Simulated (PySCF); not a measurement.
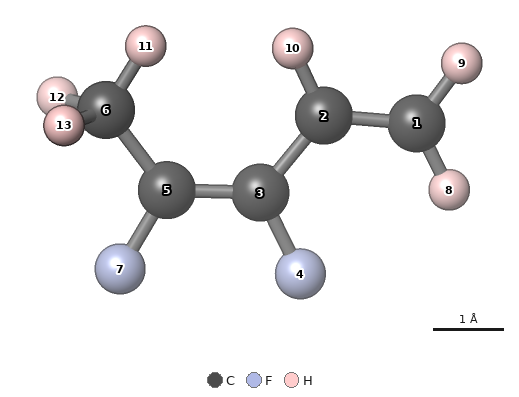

**Figure 1.** The input geometry (ball-and-stick view, seen at a tilt; atoms are numbered from 1 in the order of the input). Bond lengths as drawn: C–C 1.34 to 1.48 Å, C–F 1.33 to 1.34 Å and C–H 1.09 to 1.10 Å.

# C₅H₆F₂: core-level calculation

System: C₅H₆F₂.
Method: delta-SCF UKS PBE, pcX-2 on the ionised atom, pcseg-1 elsewhere, spin-free X2C (PySCF 2.14.0).

Figures and captions count atoms from 1; the log counts them from 0 in places.

### Input file
```
{"job": {"kind": "xps", "xc": "PBE"}, "charge": 0, "multiplicity": 1}
C     -2.350221     0.471466     0.800283
C     -1.066835     0.114256     0.656964
C     -0.303720     0.349281    -0.550957
F     -0.967488     0.956320    -1.539904
C      0.985001     0.022156    -0.767768
C      1.933736    -0.649354     0.149705
F      1.517243     0.325052    -1.953928
H     -2.892579     0.967379    -0.007636
H     -2.885468     0.275430     1.731088
H     -0.543359    -0.380824     1.478283
H      1.480870    -0.883942     1.119316
H      2.298040    -1.585666    -0.303281
H      2.811765    -0.005431     0.320347
```

The first line tells a small driver script what to run in PySCF; the rest is the geometry in Å.

Hardware: 1 CPU thread, shared host.

Launched with:
```bash
OMP_NUM_THREADS=1 python <driver script> task.json out
```

### Log
```
ground state, core basis on atom 0 (C), 159 functions
  cycle   1  E = -393.43523311  |g| = 6.31e-01
  cycle   2  E = -393.20919771  |g| = 1.17e+00
  cycle   3  E = -393.49328560  |g| = 3.13e-01
  cycle   4  E = -393.52062417  |g| = 9.15e-02
  cycle   5  E = -393.52239464  |g| = 4.59e-02
  cycle   6  E = -393.52285380  |g| = 1.09e-02
  cycle   7  E = -393.52287908  |g| = 4.87e-03
  cycle   8  E = -393.52288230  |g| = 1.37e-03
  cycle   9  E = -393.52288346  |g| = 2.44e-04
  E(ground) = -393.52310200 Eh
hole in C 1s of atom 0
  cycle   1  E = -382.31117913  |g| = 1.52e+00
[... 113 cycles left out ...]
  cycle   3  E = -366.17765774  |g| = 1.69e+00
  cycle   4  E = -367.90260057  |g| = 6.64e-01
  cycle   5  E = -368.03992009  |g| = 4.40e-01
  cycle   6  E = -368.12343296  |g| = 2.20e-01
  cycle   7  E = -368.14689189  |g| = 5.81e-02
  cycle   8  E = -368.14854133  |g| = 2.06e-02
  cycle   9  E = -368.14873905  |g| = 6.50e-03
  cycle  10  E = -368.14875582  |g| = 2.67e-03
  cycle  11  E = -368.14875899  |g| = 6.21e-04
  cycle  12  E = -368.14875868  |g| = 2.13e-04
  E(ion) = -368.14928800 Eh   <S^2> = 0.7543   hole on atom = 1.000   binding energy = 691.820 eV
```

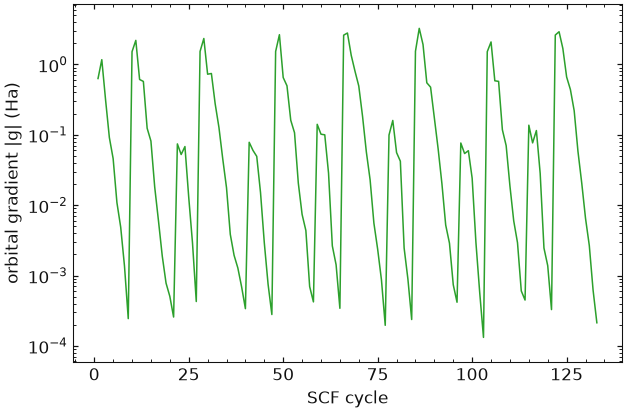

**Figure 2.** Convergence of the self-consistent field: orbital gradient |g| against the SCF cycle. All cycles printed in the log are drawn one after another.

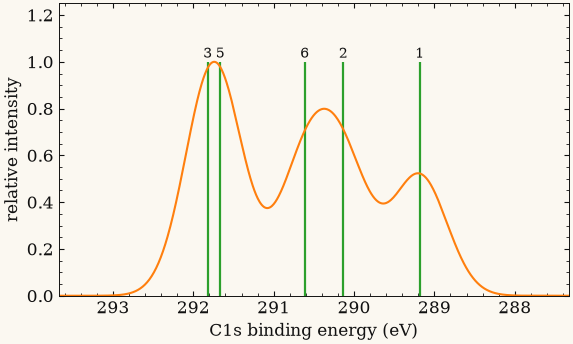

**Figure 3.** C1s binding energies by ΔSCF of the atoms computed, labelled by atom number, with a Gaussian envelope of 0.8 eV full width. They run from 289.18 eV (atom 1) to 291.82 eV (atom 3).

### Key numbers

```tsv
quantity	value
outcome	converged
wall time	34 s
peak memory	0.58 GiB
```

Hardware: one thread of Arm Neoverse V2. The machine was shared with other jobs.
